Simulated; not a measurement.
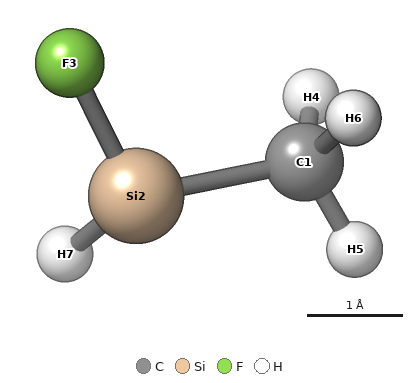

Fig. 1: The starting structure (ball-and-stick view, seen at a tilt; atoms are numbered from 1 in the order of the input). Bond lengths as drawn: C–H 1.09 Å, C–Si 1.85 Å, F–Si 1.60 Å and H–Si 1.48 Å.

**Geometry relaxation of CH$_{4}$FSi**

System: CH$_{4}$FSi, multiplicity 2.
Method: PBE0/def2-SVP, UKS.

Figures and captions count atoms from 1; the log counts them from 0 in places.

Input file:
```yaml
crystal:
  periodic: [false, false, false]
  atoms:
    - {symbol: C, position_ang: [-1.059200, 0.382700, 0.202100]}
    - {symbol: Si, position_ang: [0.598700, -0.059400, -0.491700]}
    - {symbol: F, position_ang: [0.386100, -1.319200, -1.457200]}
    - {symbol: H, position_ang: [-1.759300, 0.624200, -0.601500]}
    - {symbol: H, position_ang: [-0.982100, 1.251700, 0.860100]}
    - {symbol: H, position_ang: [-1.484000, -0.445000, 0.776700]}
    - {symbol: H, position_ang: [1.214000, 1.018000, -1.292600]}
basis:
  gaussian: {orbitals: def2-SVP}
magnetization: {spin_polarized: true, initial_magnetization: 1}
hamiltonian: {xc: pbe0}
relax: {}
```

Hardware: 1 thread of Intel Xeon @ 2.50GHz (Skylake/Cascade Lake), 32 GiB of memory available, shared host.

Run as:
```bash
dft run molecule.yaml --threads 1 --pin off --max-ram 3480MiB --events-out events.jsonl --progress --plain --runs-dir runs
```

What the program printed:
```
The last accepted step is kept in runs//last_step.txt (removed where the run ends without a failure and the disk answers)
Functional definition: PBE0
  name "PBE0"
  parameter a = 0.25
  parameter kappa = 0.804
  parameter beta = 0.06672455060314922
  exchange = (1 - a)*pbe_x(kappa = kappa, mu = beta*pi^2/3) + a*exact_x
  correlation = pbe_c(beta = beta)
689 factors; integrals over basis functions are off by at most 3.3e-4 eV
mean field evaluation 1: about -11679.4346 eV, gradient 3.3e1 eV
mean field evaluation 2: about -11677.2226 eV, gradient 4.0e1 eV
mean field evaluation 4: about -11684.1770 eV, gradient 1.8e0 eV
mean field evaluation 8: about -11684.1956 eV, gradient 3.9e-2 eV
mean field evaluation 16: about -11684.1956 eV, gradient 6.2e-5 eV
mean field -11684.19563504 eV, -429.3862697553 hartree, gradient 6.2e-5 eV, S^2 0.751219; 0 other end points of the search recorded, 0 dependent functions left out
the calculation of the forces begins
reference -11684.19565892 eV, -429.3862706330 hartree; 17, 16 occupied and 49, 50 virtual orbitals, 689 factors
relax step   1: F+E_penalty+E_count = -11684.19563504 eV  Δ(F+E_penalty+E_count) = +0.000e0 eV  max|allowed force component| = 9.574e-1 eV/Å  Δτ_max = 0.0000 Å  (26 SCF iters, accepted)
these checks for a lower state are left out or cut short: starts, cluster_reference, orbital_swaps, neighbouring_geometries, increment
689 factors; integrals over basis functions are off by at most 3.3e-4 eV
mean field -11684.22513403 eV, -429.3873538233 hartree, gradient 5.5e-5 eV, S^2 0.751232; 0 other end points of the search recorded, 0 dependent functions left out
the calculation of the forces begins
reference -11684.22515796 eV, -429.3873547027 hartree; 17, 16 occupied and 49, 50 virtual orbitals, 689 factors
relax step   2: F+E_penalty+E_count = -11684.22513403 eV  Δ(F+E_penalty+E_count) = -2.950e-2 eV  max|allowed force component| = 5.181e-1 eV/Å  Δτ_max = 0.0317 Å  (27 SCF iters, accepted)
these checks for a lower state are left out or cut short: starts, cluster_reference, orbital_swaps, neighbouring_geometries, increment
689 factors; integrals over basis functions are off by at most 3.4e-4 eV
mean field -11684.23317835 eV, -429.3876494465 hartree, gradient 5.6e-5 eV, S^2 0.751241; 0 other end points of the search recorded, 0 dependent functions left out
the calculation of the forces begins
reference -11684.23320232 eV, -429.3876503275 hartree; 17, 16 occupied and 49, 50 virtual orbitals, 689 factors
relax step   3: F+E_penalty+E_count = -11684.23317835 eV  Δ(F+E_penalty+E_count) = -8.044e-3 eV  max|allowed force component| = 6.771e-2 eV/Å  Δτ_max = 0.0273 Å  (27 SCF iters, accepted)
these checks for a lower state are left out or cut short: starts, cluster_reference, orbital_swaps, neighbouring_geometries, increment
689 factors; integrals over basis functions are off by at most 3.4e-4 eV
mean field evaluation 32: about -11684.2335 eV, gradient 1.8e-5 eV
mean field -11684.23352160 eV, -429.3876620607 hartree, gradient 1.8e-5 eV, S^2 0.751245; 0 other end points of the search recorded, 0 dependent functions left out
the calculation of the forces begins
reference -11684.23354554 eV, -429.3876629408 hartree; 17, 16 occupied and 49, 50 virtual orbitals, 689 factors
relax step   4: F+E_penalty+E_count = -11684.23352160 eV  Δ(F+E_penalty+E_count) = -3.433e-4 eV  max|allowed force component| = 4.234e-2 eV/Å  Δτ_max = 0.0103 Å  (25 SCF iters, accepted)
these checks for a lower state are left out or cut short: starts, cluster_reference, orbital_swaps, neighbouring_geometries, increment
689 factors; integrals over basis functions are off by at most 3.4e-4 eV
mean field -11684.23361631 eV, -429.3876655413 hartree, gradient 8.8e-5 eV, S^2 0.751244; 0 other end points of the search recorded, 0 dependent functions left out
the calculation of the forces begins
reference -11684.23364026 eV, -429.3876664216 hartree; 17, 16 occupied and 49, 50 virtual orbitals, 689 factors
relax step   5: F+E_penalty+E_count = -11684.23361631 eV  Δ(F+E_penalty+E_count) = -9.471e-5 eV  max|allowed force component| = 6.266e-3 eV/Å  Δτ_max = 0.0028 Å  (21 SCF iters, accepted)
```

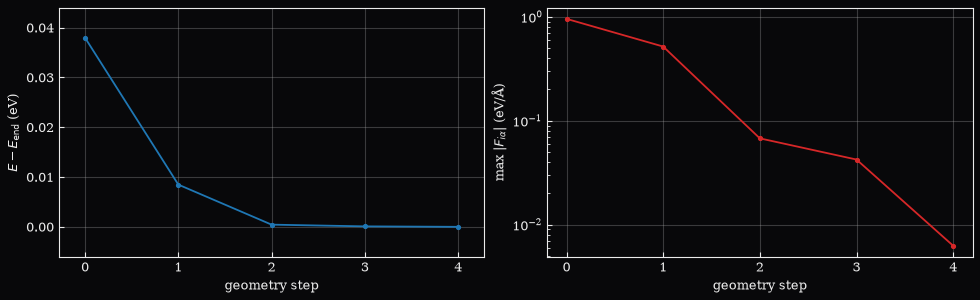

Fig. 2: Progress of the relaxation, step by step (the first geometry is step 0 here and step 1 in the log).

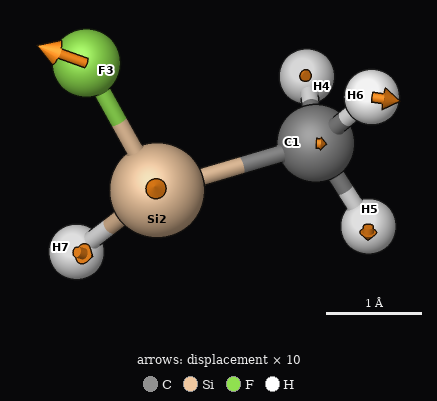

Fig. 3: The starting structure with the displacements as orange arrows, magnified 10 times (ball-and-stick view, seen at a tilt). The two geometries are laid on each other by the best rigid fit. F3 moves most after the best rigid fit: 0.059 Å. By element the largest moves are F 0.059 Å, H 0.031 Å, Si 0.026 Å, C 0.012 Å. Distances before and after: Si2–F3 1.601 → 1.635 Å, Si2–H7 1.477 → 1.501 Å, C1–Si2 1.851 → 1.872 Å, C1–H4 1.093 → 1.103 Å. Among the angles that change: C1–Si2–H7 113.7° → 111.3°. After 4 geometry steps the energy has fallen by 0.038 eV. The largest force component goes from 0.96 to 0.0063 eV/Å. (Atoms are counted from 1 in the order of the input.)

```
689 factors; integrals over basis functions are off by at most 3.4e-4 eV
mean field -11684.23361631 eV, -429.3876655413 hartree, gradient 8.8e-5 eV, S^2 0.751244; 1 other end points of the search recorded, 0 dependent functions left out
the calculation of the forces begins
reference -11684.23364026 eV, -429.3876664216 hartree; 17, 16 occupied and 49, 50 virtual orbitals, 689 factors
Total energy: -11684.23364026 eV, -429.3876664216 hartree
Atom 0 at    -1.067031     0.385527     0.211191 Å, force    -0.004680    -0.005187     0.002586 eV/Å
Atom 1 at     0.607230    -0.082703    -0.483240 Å, force    -0.003297    -0.002060    -0.006266 eV/Å
Atom 2 at     0.414868    -1.350795    -1.497574 Å, force     0.001573     0.003040     0.002451 eV/Å
Atom 3 at    -1.761471     0.628603    -0.610608 Å, force     0.002699    -0.000465     0.000434 eV/Å
Atom 4 at    -0.975014     1.268510     0.862655 Å, force     0.002136     0.001287    -0.001835 eV/Å
Atom 5 at    -1.502771    -0.435398     0.800099 Å, force     0.001516     0.003347    -0.000353 eV/Å
Atom 6 at     1.198388     1.039255    -1.286621 Å, force     0.000053     0.000038     0.002984 eV/Å
Dipole moment:    -0.138634     0.258588     0.248112 e Å
```

Trajectory as extended XYZ (Å, eV, eV/Å), 5 frames, from step=1 to step=5:
```
7
Properties=species:S:1:pos:R:3:forces:R:3 step=1 energy=-11684.19564
C    -1.0592    0.3827    0.2021   -0.0720   0.1154   0.1194
Si    0.5987   -0.0594   -0.4917    0.3019   0.3609   0.8487
F     0.3861   -1.3192   -1.4572   -0.0841  -0.9574  -0.7737
H    -1.7593    0.6242   -0.6015   -0.2115   0.0839  -0.2829
H    -0.9821    1.2517    0.8601    0.0028   0.2294   0.1883
H    -1.4840   -0.4450    0.7767   -0.0490  -0.1919   0.1364
H     1.2140    1.0180   -1.2926    0.1119   0.3597  -0.2361
7
Properties=species:S:1:pos:R:3:forces:R:3 step=2 energy=-11684.22513
C    -1.0603    0.3879    0.2056   -0.1158   0.0100   0.0954
Si    0.6048   -0.0794   -0.4842    0.1668   0.3874   0.3673
F     0.4022   -1.3384   -1.4767   -0.0558  -0.5181  -0.4068
H    -1.7589    0.6316   -0.6092   -0.0353   0.0163  -0.0770
H    -0.9819    1.2623    0.8669    0.0256   0.0532   0.0365
H    -1.4887   -0.4420    0.7841   -0.0406  -0.0394   0.0447
H     1.1971    1.0309   -1.2906    0.0551   0.0905  -0.0600
7
Properties=species:S:1:pos:R:3:forces:R:3 step=3 energy=-11684.23318
C    -1.0675    0.3867    0.2120   -0.0371  -0.0121  -0.0176
Si    0.6052   -0.0802   -0.4880    0.0531   0.0418   0.0677
F     0.4173   -1.3541   -1.4932   -0.0183  -0.0204  -0.0384
H    -1.7627    0.6322   -0.6091    0.0027  -0.0002   0.0170
H    -0.9786    1.2667    0.8684    0.0151  -0.0052  -0.0158
H    -1.5036   -0.4376    0.7978    0.0209   0.0186  -0.0203
H     1.2042    1.0394   -1.2920   -0.0364  -0.0225   0.0074
7
Properties=species:S:1:pos:R:3:forces:R:3 step=4 energy=-11684.23352
C    -1.0665    0.3858    0.2109   -0.0067  -0.0170   0.0139
Si    0.6086   -0.0840   -0.4812   -0.0272   0.0038  -0.0423
F     0.4146   -1.3503   -1.4984    0.0075   0.0095   0.0189
H    -1.7611    0.6287   -0.6112    0.0137  -0.0034   0.0024
H    -0.9747    1.2689    0.8623    0.0017  -0.0001  -0.0018
H    -1.5025   -0.4352    0.7998   -0.0007   0.0097  -0.0009
H     1.1958    1.0392   -1.2862    0.0117  -0.0025   0.0099
7
Properties=species:S:1:pos:R:3:forces:R:3 step=5 energy=-11684.23362
C    -1.0670    0.3855    0.2112   -0.0047  -0.0052   0.0026
Si    0.6072   -0.0827   -0.4832   -0.0033  -0.0021  -0.0063
F     0.4149   -1.3508   -1.4976    0.0016   0.0030   0.0025
H    -1.7615    0.6286   -0.6106    0.0027  -0.0005   0.0004
H    -0.9750    1.2685    0.8627    0.0021   0.0013  -0.0018
H    -1.5028   -0.4354    0.8001    0.0015   0.0033  -0.0004
H     1.1984    1.0393   -1.2866    0.0001   0.0000   0.0030
```

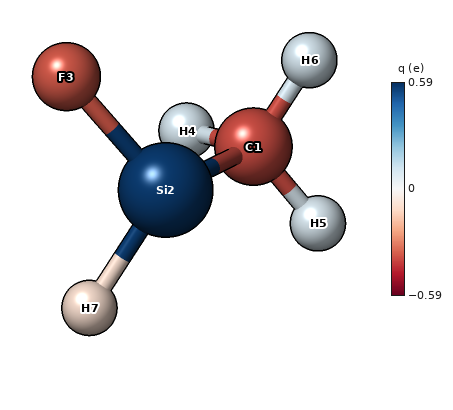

Fig. 4: Mulliken charges, as the colour of each atom (ball-and-stick view, seen at a tilt; atoms are numbered from 1 in the order of the input). By element: C −0.38, Si +0.56, F −0.36 and H −0.09 to +0.10 e.

Key numbers:

```tsv
quantity	value
outcome	converged
total energy	−429.387666 hartree
basis functions	66
largest force	0.007 eV/Å
⟨S²⟩	0.751
SCF solution under orbital rotations	stable
dipole moment	1.85 D
wall time	17 s
peak memory	0.17 GiB
```
